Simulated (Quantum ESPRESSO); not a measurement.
# Atomic motion in the optical modes of CsH

CsH, hexagonal, space group P6₃/mmc (No. 194), a = 4.280 Å and c = 7.678 Å. Drawn are two of the zone-centre modes. The arrows give direction and relative size of each atom's displacement. Modes computed with PBEsol in Quantum ESPRESSO, at the computed lattice constants.

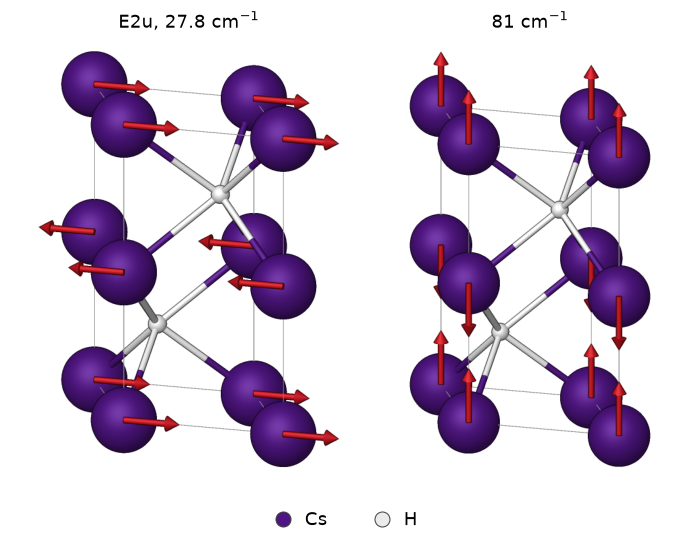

The E2u mode at 27.8 cm⁻¹ is twofold, so the motion can also point elsewhere; in it the H atoms stay at rest and the Cs atoms move. It absorbs no infrared light. The mode at 81 cm⁻¹: only Cs atoms move. It absorbs no infrared light.

This is a hypothetical crystal: its structure was drawn up for calculations, not measured.

Wall times in the study that this comes from, which may hold more runs than are used here (PBEsol, CsH, 4 atoms, k-mesh 6×6×4, cutoff 72 Ry), on shared hosts:

| program | run | hardware | wall time |
| --- | --- | --- | --- |
| Quantum ESPRESSO's pw.x | SCF | 4 MPI ranks of Arm Neoverse V2 | 15 s |
| Quantum ESPRESSO's ph.x | phonons by linear response | 4 MPI ranks of Arm Neoverse V2 | 4.2 min |
| Quantum ESPRESSO's dynmat.x | zone-centre modes, IR and Raman | 1 thread of Arm Neoverse V2 | 0.47 s |

Each time is that of one step. Some steps read the files of earlier runs, which need not all be listed here.

[This study's Quantum ESPRESSO runs used version 7.5.]
